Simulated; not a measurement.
**Ionisation potential and electron affinity of ZrSe2 (1T monolayer)**

Wanted: ionisation potential and electron affinity of ZrSe2 (1T monolayer) from density functionals and G0W0.

Main program and level: unnamed code; density functionals and G0W0, plane waves, PAW, Coulomb interaction cut off across the vacuum.

### 1. The structure

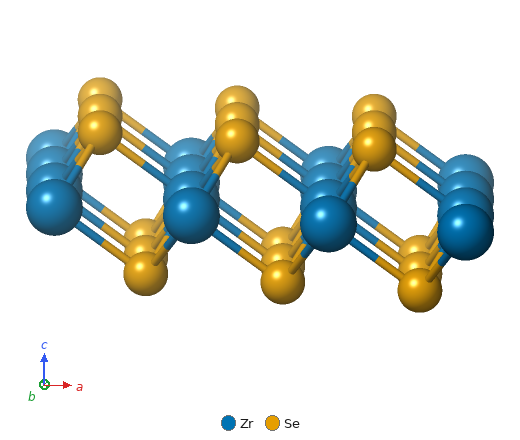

The cell as given, nearly edge on (zirconium blue, selenium orange). 3×3×1 cells are drawn. Some periodic images of atoms are drawn too.

The cell holds 3 atoms: 1 Zr and 2 Se. Its edges and angles: a = 3.764 Å, b = 3.764 Å, c = 29.600 Å, α = 90.0°, β = 90.0°, γ = 120.0°. Vacuum lies along c.

Structure file:

```cif
data_structure
_symmetry_space_group_name_H-M 'P 1'
_symmetry_Int_Tables_number 1
_cell_length_a 3.7637
_cell_length_b 3.7637
_cell_length_c 29.6000
_cell_angle_alpha 90.000
_cell_angle_beta 90.000
_cell_angle_gamma 120.000
_cell_volume 363.11
loop_
_atom_site_label
_atom_site_type_symbol
_atom_site_fract_x
_atom_site_fract_y
_atom_site_fract_z
_atom_site_occupancy
Zr1 Zr 0.00000 0.00000 0.50000 1
Se2 Se 0.33333 0.66667 0.55365 1
Se3 Se 0.66667 0.33333 0.44635 1
```

The structure was relaxed with PBE-D3(BJ). The runs that relaxed it are not among those shown. The Coulomb interaction is cut off across the vacuum.

### 2. PBE, 6×6×1 mesh

Levels along a band path, at the cheap level, show where the edges lie and whether the meshes to come will hold them.

This step: DFT, PBE, plane waves, PAW; PAW set soft_1.

File input.yaml:

```yaml
crystal:
  lattice:
    - [3.7636577086, 0.0, 0.0]
    - [-1.8818288543, 3.2594231868, 0.0]
    - [0.0, 0.0, 29.6]
  atoms:
    - { symbol: Zr, position: [0.0, 0.0, 0.5] }
    - { symbol: Se, position: [0.3333333333, 0.6666666667, 0.5536515702] }
    - { symbol: Se, position: [0.6666666667, 0.3333333333, 0.4463484298] }
  periodic: [true, true, false]
kpoints:
  mp_grid: { grid: [6, 6, 1] }
  band_path:
    path:
      - [0, 0, 0]
      - [0.5, 0, 0]
      - [0.3333333333333, 0.3333333333333, 0]
      - [0, 0, 0]
    npoints: 10
hamiltonian:
  xc: pbe
  pseudopotentials: { kind: paw, paw: { folder: soft_1 } }
scf:
  occupations: { method: fermi_dirac, width: 0.02 }
  n_extra_bands: 5
output:
  eigenvalues: true
  write_density: true
  write_potential: true
  elf: true
  volumetric_format: npy
```

Started as:

```
$ dft run input.yaml --threads 8 --pin off --max-ram 17510MiB --backend cpu --events-out ev --progress --plain --runs-dir out
```

Numbers of over 12 decimals in the logs are rounded to 6 here.

Output:

```text
scf.n_extra_bands = 5 over 22 filled bands (N_el = 44.0): the run solves 27 bands
Engine: dft, aarch64-unknown-linux-gnu
Pseudopotentials: kind: paw
Pseudopotential: Zr, paw, valence charge 12, recommended cutoff 420 eV (normal), soft_1/Zr.paw
Pseudopotential: Se, paw, valence charge 16, recommended cutoff 420 eV (normal), soft_1/Se.paw
Functional definition: PBE
  parameter kappa = 0.804
  parameter beta = 0.066725
  exchange = pbe_x(kappa = kappa, mu = beta*pi^2/3)
  correlation = pbe_c(beta = beta)
Crystal: 3 atoms, lattice volume = 363.114 Å³
Basis set: ecut = 420 eV, 7131 PW (Γ)
Bands: 27, of which v1, the nominal top of the filled ones, is band 22 counted from 1 (21 counted from 0)
Symmetry: 12 space group operations
Space group: P-3m1 (ITA 164), of the structure as read, at distance tolerance 7.1e-5 Å
k-points: 7 of 36
Non-local potential: Zr, projectors of the file, l = 0: 3, l = 1: 2, l = 2: 2, l = 3: 1
Non-local potential: Se, projectors of the file, l = 0: 2, l = 1: 2, l = 2: 3, l = 3: 1
PAW form: soft (Blöchl's): semilocal exchange-correlation on the pseudo side does not see the compensation charge
PAW one-centre angular grid: Zr, 590 points (default); XC on 64 Gauss nodes
PAW one-centre angular grid: Se, 590 points (default); XC on 64 Gauss nodes
Initial density: superposition of atomic densities (neutral atoms: chi_scale 0, normalization atom)
Initial wavefunctions: pseudopotential atomic-orbital guess
Functional: x = pbe(κ = 0.804, μ = 0.219515), c = pbe(β = 0.066725)
SCF iter   1: F=—  HF=-15126.574140 eV  |F-HF|=—  |Δ(HF+E_count)|=         —  Δρ=1.76e-2  dr2=1.74e0  ethr=3.10e-3  ⟨swp⟩=13.7  Hψ=1173  notcnv=0
preconditioner: auto → Resta (q_TF=auto, 1.919 Å⁻¹)  ε∞=1.9  [insulator: Δε(μ)=1.007 eV  Ē_g=8.370 eV  σ=0.020 eV  W_gap=1.00  n_scr=18 (ndim 8)  ℏωp=7.8 eV  f_vac=0.761  D(μ)=0.00/eV (n_scr^D=0)  ε∞_Penn≈1.9  vacuum switching on, ρ_ref=5.1e-3 e/Å³]
SCF iter   2: F=—  HF=-15126.124669 eV  |F-HF|=—  |Δ(HF+E_count)|=   4.49e-1  Δρ=7.49e-3  dr2=3.18e-1  ethr=3.10e-3  ⟨swp⟩=4.0  Hψ=434  notcnv=0  defer=6
SCF iter   3: F=—  HF=-15126.099529 eV  |F-HF|=—  |Δ(HF+E_count)|=   2.51e-2  Δρ=4.74e-3  dr2=1.54e-1  ethr=7.23e-4  ⟨swp⟩=3.6  Hψ=346  notcnv=0  defer=6
SCF iter   4: F=—  HF=-15126.078624 eV  |F-HF|=—  |Δ(HF+E_count)|=   2.09e-2  Δρ=1.82e-3  dr2=9.45e-3  ethr=3.50e-4  ⟨swp⟩=3.4  Hψ=346  notcnv=0  defer=6
SCF iter   5: F=—  HF=-15126.079278 eV  |F-HF|=—  |Δ(HF+E_count)|=   6.54e-4  Δρ=2.92e-4  dr2=4.63e-4  ethr=2.15e-5  ⟨swp⟩=3.6  Hψ=355  notcnv=0  defer=5
SCF iter   6: F=—  HF=-15126.079337 eV  |F-HF|=—  |Δ(HF+E_count)|=   5.83e-5  Δρ=1.21e-4  dr2=2.92e-5  ethr=1.05e-6  ⟨swp⟩=3.1  Hψ=389  notcnv=0  defer=5
SCF iter   7: F=—  HF=-15126.079336 eV  |F-HF|=—  |Δ(HF+E_count)|=   4.86e-7  Δρ=2.54e-5  dr2=1.66e-6  ethr=6.64e-8  ⟨swp⟩=3.1  Hψ=315  notcnv=0  defer=5
SCF iter   8: F=—  HF=-15126.079336 eV  |F-HF|=—  |Δ(HF+E_count)|=   1.56e-7  Δρ=7.09e-6  dr2=1.17e-7  ethr=3.78e-9  ⟨swp⟩=3.1  Hψ=321  notcnv=0  defer=5
SCF iter   9: F=-15126.079336 eV  HF=-15126.079336 eV  |F-HF|=6.21e-9  |Δ(HF+E_count)|=   9.43e-9  Δρ=8.31e-7  dr2=4.65e-9  ethr=2.27e-10  ⟨swp⟩=11.3  Hψ=715  notcnv=0
SCF 1 converged in 9 iterations: F = -15126.079336 eV  dr2 = 4.65e-9
[...]
NSCF: frozen V_eff on 31 k-points
WARN: The output density's exchange-correlation potential varies sharply where the density is thin. Do not read a vacuum level from v_tot or v_xc, or from such a field of the output density. On a cell that repeats whose density bears no net charge and no dipole along the vacuum's axis use v_es (v_loc + v_h of the components); under efield.dipole_correction with no amplitude use v_es + v_field, which holds any externa [...]
SCF converged after 9 iterations
Free energy (F): -15126.079336 eV
Harris-Foulkes:  -15126.079336 eV  (|F-HF|=6.21e-9)
Internal energy: -15126.079333 eV  (E = F + TS)
E sigma→0 (E₀):  -15126.079335 eV
Entropy (-TS):   -0.000003 eV (-0.001 meV/atom)
Fermi energy:    -5.342320 eV
--- Per-component energies (eV) ---
  E_band       = -1522.487326
  E_kinetic    = 537.204580
  E_local      = -88078.475421  (includes V_loc(G=0)·N_el)
  E_nonlocal   = -636.261801
  E_hartree    = 43744.622342
  E_xc         = -325.814853
  E_vxc        = -364.609964  (∫ρ·V_xc dr)
  E_paw        = -7223.280308  (= ΣΔE_a)
  E_vpaw       = -469.583091  (= ΣTr[D̂ρ^β])
  E_aug_tail   = -0.000783  (compensation charges beyond the density's cutoff)
  E_ewald      = 36855.926911
  E_smearing   = -0.000003  (= −TS)
  E_closure    = -0.000000  (closes the sum)
  Σ components = -15126.079336   (vs F -15126.079336, Δ=0.00e0)
--- Band table (eV; the first three rows and the last of 7) ---
  k-point 0: bands = [... 18 lower, -8.0573, -6.7532, -5.5383, -5.5383, -4.4470, -4.4470, -3.9018, -1.0521, ... 1 higher]
  k-point 1: bands = [... 18 lower, -7.9445, -7.1724, -6.3167, -6.2182, -4.5027, -3.6889, -3.4027, -1.9485, ... 1 higher]
  k-point 2: bands = [... 18 lower, -8.2987, -7.9174, -6.7568, -6.6176, -4.9536, -3.1006, -2.8459, -1.2781, ... 1 higher]
  k-point 6: bands = [... 18 lower, -9.0228, -7.7191, -7.7191, -7.5742, -3.6659, -3.1293, -3.1293, -1.1247, ... 1 higher]
```

Elapsed: 1.8 s, on 8 threads of Arm Neoverse V1, shared host; peak memory 0.72 GiB.

In the SCF lines HF is the Harris–Foulkes energy and dr2 the Hartree energy of the density residual, in eV; the loop may stop once dr2 is under the threshold and the program's other checks hold. Hψ counts applications of the Hamiltonian.

Numbers from this step:

```
filled bands                    : 22
gap                             : 0.4000 eV
valence top at                  : Γ
conduction bottom at            : M
least direct gap                : 1.091 eV
cell height                     : 29.60 Å
thickness between outer atoms   : 3.176 Å
ionisation potential (top face) : 5.538 eV
electron affinity (top face)    : 5.138 eV
```

The gap is indirect, with the least direct gap 0.69 eV higher.

Table of planar mean of the electrostatic potential energy by height above the sheet's middle:

```tsv
height above the sheet's middle (Å)	planar mean of the electrostatic potential energy (eV)
-5	-0.00148
-4	-0.0288
-3	-0.604
-2	-6.39
-1	-9.93
0	-17.7
1	-9.93
2	-6.39
3	-0.604
4	-0.0288
5	-0.00148
```

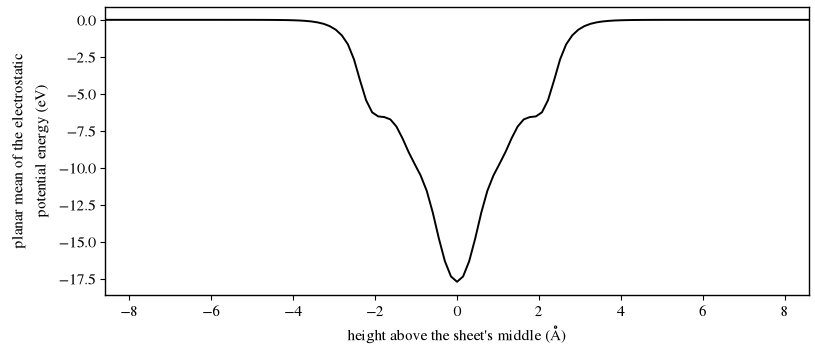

Planar mean of the electrostatic potential energy against height above the sheet's middle.

### 3. HSE06, 6×6×1 mesh

The screened hybrid is the usual rung above semilocal functionals: a quarter of exact exchange, cut off beyond a few ångström.

This step: DFT, HSE06, plane waves, PAW; PAW set soft_1.

File input.yaml:

```yaml
crystal:
  lattice:
    - [3.7636577086, 0.0, 0.0]
    - [-1.8818288543, 3.2594231868, 0.0]
    - [0.0, 0.0, 29.6]
  atoms:
    - { symbol: Zr, position: [0.0, 0.0, 0.5] }
    - { symbol: Se, position: [0.3333333333, 0.6666666667, 0.5536515702] }
    - { symbol: Se, position: [0.6666666667, 0.3333333333, 0.4463484298] }
  periodic: [true, true, false]
kpoints:
  mp_grid: { grid: [6, 6, 1] }
  band_path:
    path: [[0.0, 0.0, 0.0], [0.5, 0.0, 0.0], [0.3333333333, 0.3333333333, 0.0]]
    npoints: 1
hamiltonian:
  xc: hse06
  pseudopotentials: { kind: paw, paw: { folder: soft_1 } }
scf:
  occupations: { method: fixed }
  n_extra_bands: 5
output:
  eigenvalues: true
```

Output:

```text
[...]
davidson cushion auto → on  (no smearing: the cushion is to keep the highest requested band from converging to the state above it; pin scf.eigensolver.cushion to override)
Crystal: 3 atoms, lattice volume = 363.114 Å³
Basis set: ecut = 420 eV, 7131 PW (Γ)
Bands: 27, of which v1, the nominal top of the filled ones, is band 22 counted from 1 (21 counted from 0)
[... 1 set-up line left out ...]
[...]
k-points: 7 of 36
[...]
iter 1 solved again at ethr=4.02e-3 eV; its pass at ethr=1.00e-1 eV (dr2=1.77e0 eV) is discarded
[...]
SCF iter   7: F=-15126.081346 eV  HF=-15126.081349 eV  |F-HF|=3.44e-6  |Δ(HF+E_count)|=   1.84e-5  Δρ=3.58e-5  dr2=5.56e-6  ethr=1.63e-7  ⟨swp⟩=4.0  Hψ=558  notcnv=0
SCF 1 stopped early in 7 iterations: F = -15126.081346 eV  dr2 = 5.56e-6
[...]
NSCF: frozen V_eff on 3 k-points
hybrid SCF converged: 2 outer / 11 inner (+7 warm-up), last move |dexx| = 1.06e-6 eV, tail = 7.07e-8 eV
Stability not checked: this state was not tested for a lower state beside it, because the functional holds exact exchange (a hybrid, or Hartree-Fock), whose exchange loop this test does not read (fock_operator; see scf.lower_state_search)
Free energy (F): -15131.694962 eV
Frozen-core exchange: fock
[...]
Internal energy: -15131.694962 eV  (E = F + TS)
E sigma→0 (E₀):  -15131.694962 eV
Fermi energy:    -6.088108 eV
[...]
--- Band table (eV; the first three rows and the last of 7) ---
  k-point 0: bands = [... 18 lower, -8.9050, -7.3972, -6.0881, -6.0881, -4.2327, -4.2327, -3.6000, -0.7970, ... 1 higher]
  k-point 1: bands = [... 18 lower, -8.7888, -7.8349, -6.9449, -6.7849, -4.3083, -3.4261, -3.0841, -1.7042, ... 1 higher]
  k-point 2: bands = [... 18 lower, -9.1367, -8.7583, -7.4417, -7.2890, -4.8122, -2.7206, -2.4429, -0.9725, ... 1 higher]
  k-point 6: bands = [... 18 lower, -9.9730, -8.5187, -8.5187, -8.4013, -3.3368, -2.7660, -2.7660, -0.8156, ... 1 higher]
  the weakly bound empty levels are not read free of the cell's end (exact_exchange)
```

Wall time 40 s (8 threads); peak memory 5.2 GiB; 4.7 min of CPU time.

Numbers from this step:

```
gap                             : 1.063 eV
valence top at                  : Γ
conduction bottom at            : M
least direct gap                : 1.855 eV
cell height                     : 29.60 Å
thickness between outer atoms   : 3.176 Å
ionisation potential (top face) : 6.088 eV
electron affinity (top face)    : 5.025 eV
exact-exchange fraction         : 0.25
```

The gap stands +0.66 eV against PBE.

### 4. G0W0@PBE, 238 bands, 6×6×1 mesh

Now the one-shot GW correction: screening in the RPA, then the self-energy of the levels asked for. This step takes PAW set soft_1 files.

This step: G0W0 on PBE, plane waves, PAW; PAW set soft_1.

input.yaml: that of step 3 with these lines changed.

```diff
@@ -12,7 +12,4 @@
   mp_grid: { grid: [6, 6, 1] }
-  band_path:
-    path: [[0.0, 0.0, 0.0], [0.5, 0.0, 0.0], [0.3333333333, 0.3333333333, 0.0]]
-    npoints: 1
 hamiltonian:
-  xc: hse06
+  xc: pbe
   pseudopotentials: { kind: paw, paw: { folder: soft_1 } }
@@ -20,4 +17,7 @@
   occupations: { method: fixed }
-  n_extra_bands: 5
-output:
-  eigenvalues: true
+gw:
+  n_empty_bands: 216
+  ecut_chi: 41
+  qp_bands: [v2, c2]
+  qp_kpoints: band_edges
+  screening: { model: contour_deformation }
```

Output:

```text
[...]
Crystal: 3 atoms, lattice volume = 363.114 Å³
Basis set: ecut = 420 eV, 7131 PW (Γ)
Bands: 27, of which v1, the nominal top of the filled ones, is band 22 counted from 1 (21 counted from 0)
[... 1 set-up line left out ...]
[...]
k-points: 7 of 36
[...]
1    24     -3.6889   -11.1090    -4.6044   -16.4785  0.6654    -2.8627    -2.9237  root
[...]
5    21     -7.6340   -17.0164     2.4026   -14.4367  0.6563    -7.8136    -7.8112  root
     5    22     -7.0652   -17.1498     2.4439   -14.4921  0.6667    -7.2827    -7.2790  root
     5    23     -4.2848   -10.4125    -4.2214   -15.3225  0.6762    -3.5505    -3.5962  root
     5    24     -3.1894   -10.5236    -5.1484   -16.4599  0.6542    -2.3389    -2.4015  root
[key lines of the parts left out:]
SCF converged after 8 iterations
Free energy (F): -15126.079336 eV
Fermi energy:    -5.538266 eV
```

The job ended after 27 s (8 threads; peak memory 2.1 GiB; 3.3 min of CPU time).

Numbers from this step:

```
bands summed                                 : 238
plane waves in the screening matrix          : 181
G0W0 gap on the mesh                         : 1.112 eV
k of the valence top                         : 0, 0, 0
k of the conduction bottom                   : 0, -0.5, 0
starting gap on the mesh                     : 0.4001 eV
least direct G0W0 gap on the computed points : 1.933 eV
```

The gap on the mesh goes from 0.40 eV to 1.11 eV, a correction of +0.71 eV. Between the two edge states, bare exchange in place of the xc potential would open the gap by 6.25 eV, and correlation takes back 5.54 eV.

### 5. G0W0@PBE, 557 bands, 6×6×1 mesh

Bands and screening cutoff are moved together, since each hides the error of the other.

input.yaml: that of step 4 with these lines changed.

```diff
@@ -17,5 +17,6 @@
   occupations: { method: fixed }
+  convergence: { dr2_threshold: 1.0e-10 }
 gw:
-  n_empty_bands: 216
-  ecut_chi: 41
+  n_empty_bands: 535
+  ecut_chi: 75.0
   qp_bands: [v2, c2]
```

Output:

```text
[...]
Crystal: 3 atoms, lattice volume = 363.114 Å³
Basis set: ecut = 420 eV, 7131 PW (Γ)
Bands: 27, of which v1, the nominal top of the filled ones, is band 22 counted from 1 (21 counted from 0)
[... 1 set-up line left out ...]
[...]
k-points: 7 of 36
[...]
1    24     -3.6889   -11.1091    -4.8402   -16.4785  0.6600    -3.1346    -3.1596  root
[...]
5    21     -7.6340   -17.0164     2.1860   -14.4367  0.6520    -8.0396    -8.0277  root
     5    22     -7.0652   -17.1498     2.2218   -14.4921  0.6606    -7.5183    -7.5010  root
     5    23     -4.2848   -10.4125    -4.4357   -15.3226  0.6707    -3.7918    -3.8104  root
     5    24     -3.1895   -10.5236    -5.3752   -16.4600  0.6481    -2.6033    -2.6284  root
[key lines of the parts left out:]
SCF converged after 10 iterations
Free energy (F): -15126.079336 eV
Fermi energy:    -5.538258 eV
```

It took 2.3 min on 8 threads; peak memory 5.5 GiB.

This step gave:

| Property | Result |
| --- | --- |
| bands summed | 557 |
| plane waves in the screening matrix | 551 |
| G0W0 gap on the mesh | 1.203 eV |
| k of the valence top | 0, 0, 0 |
| k of the conduction bottom | 0, -0.5, 0 |
| starting gap on the mesh | 0.4000 eV |
| least direct G0W0 gap on the computed points | 2.008 eV |

Against the run with 6×6×1 mesh, 216 empty bands, screening to 41 eV, PAW set soft_1 files, the gap moves by +0.09 eV.

### 6. Edges on one scale

Energies in eV below the vacuum level of the top face. Times are wall times on 8 threads of Arm Neoverse V1, shared host, good to a factor of about two.

```tsv
level	mesh	ionisation potential	electron affinity	difference	time
PBE	6×6×1	5.54	5.14	0.40	1.8 s
HSE06	6×6×1	6.09	5.03	1.06	40 s
G0W0@PBE, 238 bands	6×6×1	5.59	4.48	1.11	27 s
G0W0@PBE, 557 bands	6×6×1	5.88	4.68	1.20	2.3 min
```

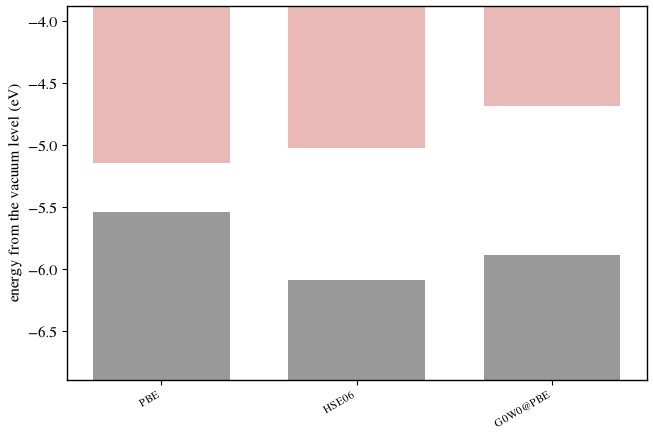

Valence (lower) and conduction (upper) bands against the vacuum level.

### 7. Results

```json
{"PBE": "IP 5.54 eV, EA 5.14 eV", "HSE06": "IP 6.09 eV, EA 5.03 eV", "G0W0@PBE, 557 bands (short of the band limit)": "IP 5.88 eV, EA 4.68 eV", "estimated G0W0 limit": "IP 6.10 eV, EA 4.83 eV", "known limits": "not at the basis limit; coarse mesh for a sheet; no spin-orbit coupling"}
```

What this shows: From 238 to 557 bands the ionisation potential grows by +0.29 eV while the gap changes by +0.09 eV. A line in one over the bands estimates limits of 6.10 eV and 4.83 eV. Against PBE, G0W0 at that limit moves the valence edge by −0.56 eV and the conduction edge by +0.31 eV. Absolute G0W0 levels, the valence edge above all, usually converge more slowly with bands than the gap, and all values hold for this one mesh. The mesh in the plane is coarse for a sheet; gap and any exciton binding can still move on denser ones. The many-body steps are scalar-relativistic: spin-orbit coupling is not in them.

[Paths, hosts, dates, memory and timing lines, banners, echoed tables and standing remarks are left out of the program output.]

[Logs are printed without paths, hosts, clocks, repeated set-up lines and the standing remarks that a program may print on its own settings, such as how far it seeks lower states.]

[Runs of the session that timed out or met a known fault of the program may be left out.]

[Cells called generated may have been cut or substituted from an entry of the Crystallography Open Database or the Materials Project.]

[Hosts, paths, dates, database ids (printed as entryN), source tags and the programs' standing remarks are cut or masked in the printed files.]
